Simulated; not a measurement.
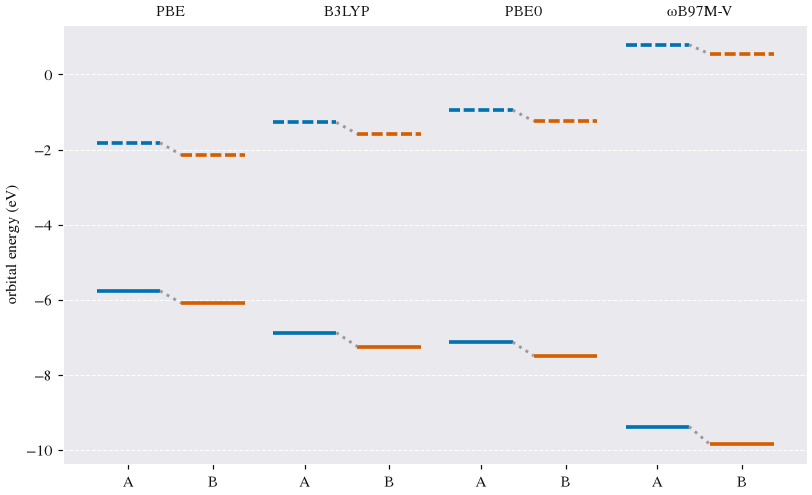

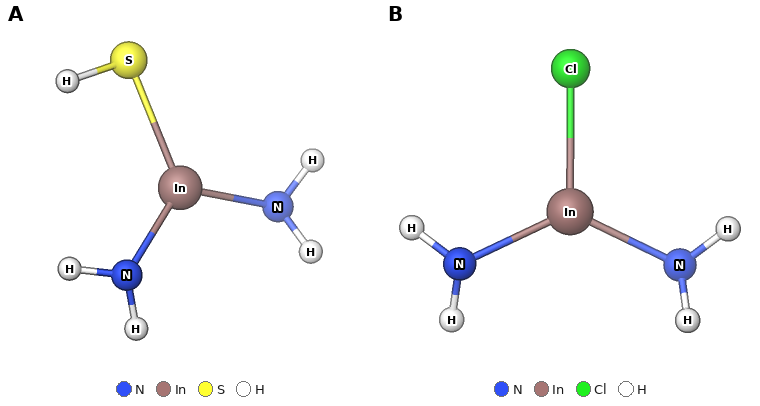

One change: A, InN₂H₅S (SMILES [NH2][In]([NH2])[SH]), becomes B, InN₂H₄Cl (SMILES [NH2][In]([NH2])[Cl]). SH on In is replaced by Cl. HOMO (solid) and LUMO (dashed) computed in def2-TZVPP at PBE0-D4/def2-TZVP geometries, both minima by their frequencies, gas phase. Empty levels above zero depend strongly on the basis.

### What does the change do to HOMO and LUMO?

PBE: the HOMO falls by 0.32 eV, the LUMO falls by 0.32 eV, and the separation goes from 3.94 to 3.95 eV. B3LYP: the HOMO falls by 0.37 eV, the LUMO falls by 0.31 eV, and the separation goes from 5.60 to 5.66 eV. PBE0: the HOMO falls by 0.37 eV, the LUMO falls by 0.30 eV, and the separation goes from 6.18 to 6.25 eV. ωB97M-V: the HOMO falls by 0.48 eV, the LUMO falls by 0.25 eV, and the separation goes from 10.17 to 10.39 eV.

### Do the functionals agree on the effect?

They agree on the direction for both levels; the HOMO shift lies between −0.48 and −0.32 eV and the LUMO shift between −0.32 and −0.25 eV, while the separations themselves differ by up to 6.4 eV between functionals.

Caveats: core potentials past krypton; spin-orbit coupling is left out, and with In it can shift these values.
